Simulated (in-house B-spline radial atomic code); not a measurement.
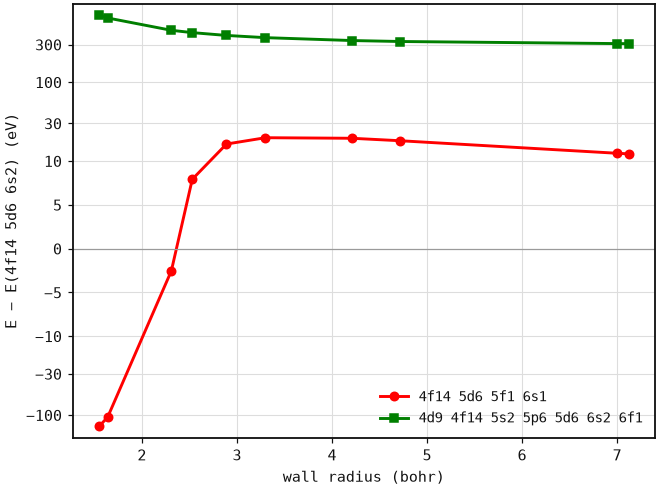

System: a free Os atom, configuration [Xe] 4f14 5d6 6s2 (high spin). It is put inside a hard spherical wall of varying radius. All numbers are computed, not measured: non-relativistic r2SCAN, spin-polarised, spherical fractional occupations, point nucleus, hard spherical wall, basis-set limit (an in-house B-spline radial code). The plot shows the energy of other fillings against the starting one at the same radius, on a scale that is linear within ±10 eV and logarithmic beyond.

Does confinement change the order of these fillings?

Against 4f14 5d6 6s2: 4f14 5d6 5f1 6s1 lies 12.3 eV above it at 7.12 bohr and crosses it between 2.53 and 2.31 bohr, ending at −139.0 eV at 1.55 bohr; 4d9 4f14 5s2 5p6 5d6 6s2 6f1 lies 308.0 eV above it at 7.12 bohr and never crosses it, ending at 703.5 eV at 1.55 bohr. At the tightest wall the lowest of the fillings run is 4f14 5d6 5f1 6s1; others weren't tried.

Timing: 30 timed runs behind this took 0.13 to 0.19 s of wall time each (median 0.16 s), on one thread (processor not recorded).
